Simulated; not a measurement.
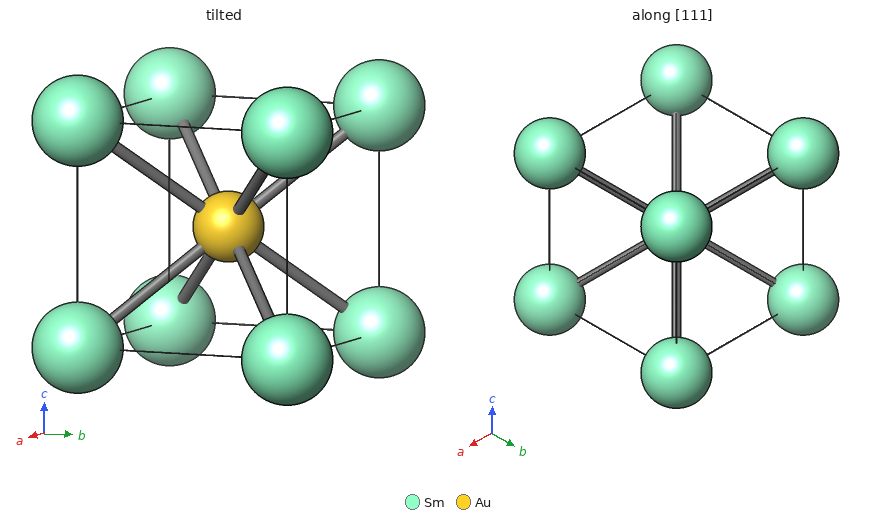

Drawn in the ball-and-stick manner and seen slightly off an axis and along [111]. Atoms at the boundary of the conventional unit cell (the box) are drawn once for each face, edge or corner they touch. Cell: a = 3.633 Å, b = 3.633 Å, c = 3.633 Å, α = 90.00°, β = 90.00°, γ = 90.00°.

Characterise what is shown.

- Chemical formula SmAu.
- Space group: Pm-3m (No. 221). Lattice: primitive cubic.
- Prototype: caesium chloride (CsCl, B2) type.
- Atoms per cell: 2 (1 Sm, 1 Au).
- The neighbours of Sm are eight Au in a cubic arrangement at about 3.1 Å. Au sits among eight Sm in a cubic arrangement at about 3.1 Å.
- The bonds build a three-dimensional framework.

The structure was taken from a structure type known for this compound. Earlier steps of the study may have refined or changed the cell and positions. The program was used for an electronic-structure calculation on it.

Run time: the PBEsol single point behind this (2 atoms in its input) took 12 s on 4 threads (processor not recorded). Launch command: `dft run input.yaml --threads 4 --pin off --max-ram 4096MiB --backend cpu --events-out ev --progress --plain --runs-dir out`. The program was a development build.
